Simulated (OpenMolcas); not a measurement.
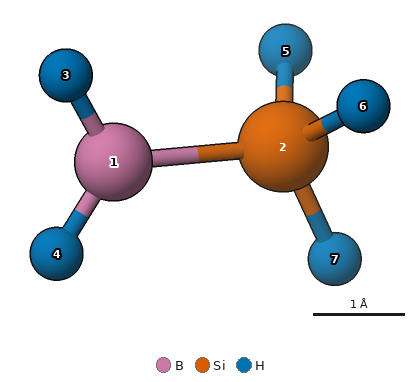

**Figure 1.** The structure (ball-and-stick view, seen at a tilt; atoms are numbered from 1 in the order of the input). Bond lengths as drawn: B–H 1.19 to 1.20 Å, B–Si 2.01 Å and H–Si 1.49 Å.

Excited-state calculation of BSiH$_{5}$ (part 1 of 3)

The run: excited-state calculation of BSiH$_{5}$, SMILES B[SiH3]. Method and program: CASPT2/ANO-XS-VDZ, DKH2 (OpenMolcas 26.06).

Some settings of this run were made unusual or wrong on purpose. The geometry comes from this level: PBE0-D4/def2-TZVP.

**Input file**
```
>>> EXPORT MOLCAS_PRINT=2

&gateway
 coord=input.xyz
 basis=ANO-XS-VDZ
 group=NoSym

&seward
 relativistic=R02E00

&rasscf
 fileorb=$CurrDir/step2.RasOrb
 spin=1
 nactel=10 0 0
 inactive=7
 ras2=10
 ciroot=4 4 1
 orblisting=Nothing

&caspt2
 multistate=all
 shift=5
```

**File input.xyz**
```
7

B     -0.043200    -1.189000     0.204300
Si     0.089100     0.785300    -0.148500
H     -1.126000    -1.690600     0.290100
H      0.906400    -1.902500     0.335400
H     -0.616000     1.093400    -1.427200
H     -0.623600     1.516700     0.939600
H      1.474500     1.318800    -0.239500
```

Machine: 1 thread of Intel Xeon @ 2.50GHz (Skylake/Cascade Lake), 176 GiB of memory available, shared host.

Launch command:
```bash
export MOLCAS_MEM=1860
pymolcas step15.inp > step15.log
```

**Log**
```
--- Start Module: gateway ---

                                              &GATEWAY

                       available to each process: 1.9 GB of memory, 1 thread

++    Symmetry information:
      ---------------------

                    Character Table for C1

                             E
                    a        1  x, y, xy, Rz, z, xz, Ry, yz, Rx, I
--

++    Basis set information:
      ----------------------

      Basis set label: B.ANO-XS...3S2P.

      Electronic valence basis set:
      ------------------
      Associated Effective Charge   5.000000 au
      Associated Actual Charge      5.000000 au
      Nuclear Model: Finite nucleus - Gaussian distribution
        Gaussian exponent, Xi/bohr**(-2):  7.11787E+08

      Shell  nPrim  nBasis  Cartesian Spherical Contaminant
         s       8       3        X
         p       4       2        X

      Basis set label: SI.ANO-XS...4S3P.

      Electronic valence basis set:
      ------------------
      Associated Effective Charge  14.000000 au
      Associated Actual Charge     14.000000 au
      Nuclear Model: Finite nucleus - Gaussian distribution
        Gaussian exponent, Xi/bohr**(-2):  4.34677E+08

      Shell  nPrim  nBasis  Cartesian Spherical Contaminant
         s      11       4        X
         p       7       3        X

      Basis set label: H.ANO-XS...2S.

      Electronic valence basis set:
      ------------------
      Associated Effective Charge   1.000000 au
      Associated Actual Charge      1.000000 au
      Nuclear Model: Finite nucleus - Gaussian distribution
        Gaussian exponent, Xi/bohr**(-2):  2.12482E+09

      Shell  nPrim  nBasis  Cartesian Spherical Contaminant
         s       4       2        X
--

++    Molecular structure info:
      -------------------------

                    ************************************************
                    **** Cartesian Coordinates / bohr, angstrom ****
                    ************************************************

     Center  Label                x              y              z                     x              y              z
        1      B1              -0.081636      -2.246884       0.386071             -0.043200      -1.189000       0.204300
        2      SI2              0.168375       1.484002      -0.280624              0.089100       0.785300      -0.148500
        3      H3              -2.127832      -3.194771       0.548210             -1.126000      -1.690600       0.290100
        4      H4               1.712848      -3.595204       0.633814              0.906400      -1.902500       0.335400
        5      H5              -1.164071       2.066227      -2.697017             -0.616000       1.093400      -1.427200
        6      H6              -1.178433       2.866148       1.775587             -0.623600       1.516700       0.939600
        7      H7               2.786401       2.492171      -0.452589              1.474500       1.318800      -0.239500

                    ***************************************
                    *    InterNuclear Distances / bohr    *
                    ***************************************

               1 B1            2 SI2           3 H3            4 H4            5 H5            6 H6
    1 B1       0.000000
    2 SI2      3.798223        0.000000
    3 H3       2.260906        5.277352        0.000000
    4 H4       2.258211        5.387015        3.862446        0.000000
    5 H5       5.411102        2.820169        6.256071        7.170976        0.000000
    6 H6       5.410805        2.819968        6.256400        7.170231        4.543596        0.000000
    7 H7       5.602467        2.810701        7.582387        6.276059        4.563455        4.563391

               7 H7
    7 H7       0.000000

                    *******************************************
                    *    InterNuclear Distances / angstrom    *
                    *******************************************

               1 B1            2 SI2           3 H3            4 H4            5 H5            6 H6
    1 B1       0.000000
    2 SI2      2.009933        0.000000
    3 H3       1.196420        2.792654        0.000000
    4 H4       1.194994        2.850685        2.043919        0.000000
    5 H5       2.863432        1.492369        3.310570        3.794717        0.000000
    6 H6       2.863275        1.492263        3.310745        3.794323        2.404367        0.000000
    7 H7       2.964698        1.487359        4.012426        3.321148        2.414876        2.414843

               7 H7
    7 H7       0.000000

                    **************************************
                    *    Valence Bond Angles / degree    *
                    **************************************
                          Atom centers                 Phi
                      3 H3       1 B1       4 H4       117.45
                      5 H5       2 SI2      6 H6       107.33
                      5 H5       2 SI2      7 H7       108.28
                      6 H6       2 SI2      7 H7       108.28
--

            Nuclear Potential Energy             47.56444893 au

--- Stop Module: gateway /rc=_RC_ALL_IS_WELL_ ---

--- Start Module: seward ---

                                              &SEWARD

                       available to each process: 1.9 GB of memory, 1 thread

               SEWARD will generate:
                  Multipole Moment integrals up to order  2
                  Kinetic Energy integrals
                  Nuclear Attraction integrals (finite nuclei - Gaussian type)
                  One-Electron Hamiltonian integrals
                  Velocity integrals
                  Relativistic Douglas-Kroll-Hess integrals:
                    - Parametrization         : EXP
                    - DKH order of Hamiltonian: 2
                    - DKH order of Properties : 0
                         - multipole moment operators
                         - electric potential operators
                         - contact operators
                  Orbital angular momentum around (  0.0872   0.3957  -0.0862 )
                  Velocity quadrupole around (  0.0872   0.3957  -0.0862 )
                  Two-Electron Repulsion integrals

                   Integrals are discarded if absolute value <: 1.00E-14
                   Integral cutoff threshold is set to       <: 1.00E-16

            Nuclear Potential Energy             47.56444893 au

      Basis set specifications :
      Symmetry species         a
      Basis functions           32

--- Stop Module: seward /rc=_RC_ALL_IS_WELL_ ---
--- Module seward spent 1 second ---

--- Start Module: rasscf ---

                                              &RASSCF

                       available to each process: 1.9 GB of memory, 1 thread

      Header of the ONEINT file:
      --------------------------

      OrdInt status: non-squared

      Cartesian coordinates in angstrom:
      -----------------------------------------------------
      No.  Label        X            Y            Z
      -----------------------------------------------------
       1   B1        -0.04320000  -1.18900000   0.20430000
       2   SI2        0.08910000   0.78530000  -0.14850000
       3   H3        -1.12600000  -1.69060000   0.29010000
       4   H4         0.90640000  -1.90250000   0.33540000
       5   H5        -0.61600000   1.09340000  -1.42720000
       6   H6        -0.62360000   1.51670000   0.93960000
       7   H7         1.47450000   1.31880000  -0.23950000
      -----------------------------------------------------
      Nuclear repulsion energy =   47.56444893

++    Wave function specifications:
      -----------------------------

      Number of closed shell electrons          14
      Number of electrons in active shells      10
      Max number of holes in RAS1 space          0
      Max nr of electrons in RAS3 space          0
      Number of inactive orbitals                7
      Number of active orbitals                 10
      Number of secondary orbitals              15
      Spin quantum number                      0.0
      State symmetry                             1
--

++    Orbital specifications:
      -----------------------

      Symmetry species                           1
                                                 a
      Frozen orbitals                            0
      Inactive orbitals                          7
      Active orbitals                           10
      RAS1 orbitals                              0
      RAS2 orbitals                             10
      RAS3 orbitals                              0
      Secondary orbitals                        15
      Deleted orbitals                           0
      Number of basis functions                 32
--

++    CI expansion specifications:
      ----------------------------

      Number of CSFs                         19404
      Number of spin combinations            31878
      Number of determinants                 63504
      Number of root(s) required                 4
      Root chosen for geometry opt.              4
      CI roots used                              1     2     3     4
      weights                                0.250 0.250 0.250 0.250
      highest root included in the CI            4
      max. size of the explicit Hamiltonian    200
--

++    Optimization specifications:
      ----------------------------

      RASSCF algorithm: Conventional
      Maximum number of macro iterations       200
      Maximum number of SX iterations          100
      Threshold for RASSCF energy            1.000E-08
      Threshold for max MO rotation          1.000E-01
      Threshold for max BLB element          1.000E-04
      Level shift parameter                  5.000E-01
      Make Quasi-Newton update
--

      The MO-coefficients are taken from the file:
      step2.RasOrb
      Title: RASSCF average (pseudo-natural) orbitals

      Total molecular charge    0.00

      ************************************************************************************************************************
      *                                            Wave function control section                                             *
      ************************************************************************************************************************

                                         RASSCF iterations: Energy and convergence statistics
                                         ----------------------------------------------------

          iter iter root      energy       change     param      element    value   shift minimum  type update hh:mm:ss
 Nr of preliminary CI iterations:   5
        1   1    6    0  -316.90922909    0.00E+00  -3.47E-04    9  20 1 -2.17E-04*  0.11   0.00    SX    NO    0:00:02
        2   1    5    0  -316.90922930   -2.09E-07* -1.03E-04    9  20 1 -4.31E-05   0.11   0.00    SX    NO    0:00:00
        3   2    5    0  -316.90923519   -5.89E-06*  9.22E-05    9  20 1  2.84E-05   0.11   0.00    SX    NO    0:00:00
        4   7    5    0  -316.90923862   -3.43E-06* -1.98E-04    9  20 1  1.66E-04*  0.11   0.00    SX    NO    0:00:01
        5   5    5    0  -316.90923873   -1.11E-07* -1.65E-04    7  19 1  1.03E-04*  0.11   1.39    QN   YES    0:00:00
        6   5    4    0  -316.90923876   -2.85E-08*  3.73E-05    9  20 1 -3.41E-05   0.11   0.83    QN   YES    0:00:01
        7   1    4    0  -316.90923876   -2.89E-09  -2.87E-05    7  19 1  1.58E-05   0.11   1.00    QN   YES    0:00:00
      Convergence after  7 iterations
        8   1    4    0  -316.90923876   -4.80E-10  -2.87E-05    7  19 1  6.39E-06   0.11   1.00    QN   YES    0:00:00

      ************************************************************************************************************************
                                                      Wave function printout:
                       occupation of active orbitals, and spin coupling of open shells (u,d: Spin up or down)
      ************************************************************************************************************************

      Note: transformation to natural orbitals
      has been made, which may change the order of the CSFs.

      printout of CI-coefficients larger than  0.05 for root  1
      energy=    -317.080129
      conf/sym  1111111111     Coeff  Weight
             1  2222200000   0.96596 0.93307
             4  2222u00d00  -0.08089 0.00654
            12  22u22d0000   0.07798 0.00608
            32  2222000200  -0.05595 0.00313
           130  22ud2000ud   0.05585 0.00312
           176  2202200002  -0.05830 0.00340
           205  u2d22000ud   0.05217 0.00272

      printout of CI-coefficients larger than  0.05 for root  2
      energy=    -316.900915
      conf/sym  1111111111     Coeff  Weight
             2  2222ud0000  -0.96627 0.93368
            17  2u222d0000  -0.09402 0.00884
           581  22udud00ud  -0.05628 0.00317
           689  2202ud0020   0.05195 0.00270
           708  2202ud0002   0.05932 0.00352
           781  u2d2ud00ud  -0.05086 0.00259

      printout of CI-coefficients larger than  0.05 for root  3
      energy=    -316.853776
      conf/sym  1111111111     Coeff  Weight
             2  2222ud0000   0.09420 0.00887
             7  222u2d0000  -0.05732 0.00329
            17  2u222d0000  -0.95549 0.91296
           253  222uud0d00  -0.07001 0.00490
           273  2u22ud0d00  -0.05532 0.00306
           438  2u220d0200  -0.05230 0.00273
          1649  2u022d0020  -0.05230 0.00274
          1668  2u022d0002  -0.05749 0.00331

      printout of CI-coefficients larger than  0.05 for root  4
      energy=    -316.802135
      conf/sym  1111111111     Coeff  Weight
             1  2222200000  -0.08076 0.00652
             4  2222u00d00   0.06400 0.00410
            12  22u22d0000   0.93473 0.87372
            52  222udu000d  -0.05639 0.00318
            60  22u2du0d00   0.08296 0.00688
            63  22u2du00d0   0.10683 0.01141
           123  22ud2u00d0   0.08334 0.00694
           162  2202220000  -0.06855 0.00470
           172  22022u000d  -0.06829 0.00466
           183  2ud22u00d0  -0.05180 0.00268
           263  22u2ud0d00  -0.09409 0.00885

      Natural orbitals and occupation numbers for root  1
      sym 1:   1.985696   1.998467   1.966942   1.974122   1.968887   0.004509   0.024282   0.017108   0.030826   0.029162

      Natural orbitals and occupation numbers for root  2
      sym 1:   1.979968   1.998828   1.962958   1.964319   1.005490   0.999284   0.025605   0.005600   0.032272   0.025675

      Natural orbitals and occupation numbers for root  3
      sym 1:   1.983265   1.018146   1.963474   1.957548   1.966577   1.000716   0.027460   0.022894   0.035274   0.024645

      Natural orbitals and occupation numbers for root  4
      sym 1:   1.976998   1.998527   1.192015   1.962558   1.925274   0.826587   0.024192   0.026627   0.046239   0.020983
```

Run time: the OpenMolcas run behind this (7 atoms in its input) took 78 s of wall time on one thread of Intel Xeon Platinum 8259CL (Skylake/Cascade Lake). The machine was shared with other jobs.
